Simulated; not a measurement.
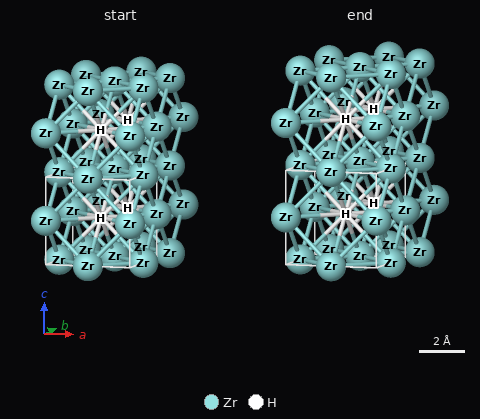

The structure of crystalline Zr₃H (a generated structure, set up in Pm-3m) (coarse preliminary run) before (left) and after (right) a relaxation, at one scale.

Style: ball-and-stick. Shown: the cell of the calculation, repeated 1 × 2 × 2 with one cell outlined, slightly off an axis.

Computed with DFT PBE, scalar-relativistic, plane waves, PAW.

Input file:
```yaml
crystal:
  lattice:
    - [3.94342739, 0.0, 0.0]
    - [0.0, 3.94342739, 0.0]
    - [0.0, 0.0, 3.94342739]
  atoms:
    - { symbol: Zr, position: [0.5, 0.0, 0.0] }
    - { symbol: Zr, position: [0.0, 0.5, 0.0] }
    - { symbol: Zr, position: [0.0, 0.0, 0.5] }
    - { symbol: H, position: [0.5, 0.5, 0.5] }
basis:
  ecutwfc: 420
kpoints:
  mp_grid: { grid: [4, 4, 4] }
hamiltonian:
  xc: pbe
scf:
  occupations: { method: gaussian, width: 0.1 }
  lower_state_search: "off"
output:
  forces: true
  stress: true
  eigenvalues: true
relax:
  adjacent_minimum: "off"
  f_tol: 0.04
  max_steps: 70
  cell: { stress_tol: 0.4 }
```

Run as
```bash
dft run input.yaml --threads 1 --pin off --max-ram 2560MiB --backend cpu --events-out ev --progress --plain --runs-dir out
```

> What changed between the two?

No atom moves by more than 0.005 Å relative to the cell. The volume changes by +25.2 %, with a = b = c 3.943 → 4.251 Å (+7.8 %). Near-neighbour distances that change, for instance: Zr1–Zr2 2.788 → 3.006 Å, Zr1–H4 2.788 → 3.006 Å. The space group stays Pm-3m (No. 221). The energy falls by 250 meV per atom in 3 accepted moves (4 points after the start). All forces vanish by symmetry, so only the cell relaxes. Pressure: 24.14 GPa at the start and 0.16 GPa at the end. At 1 point the geometry stayed and the basis and grid were re-selected for the new cell (energy shift of 1.7 meV per atom at most each time). Cost: 12 s on 1 thread of Intel(R) Xeon(R) Processor @ 2.50GHz (Skylake/Cascade Lake) (shared host), peak memory 0.35 GiB.

Limits of the set-up: the k-point mesh may be coarse for a cell with partly filled bands.
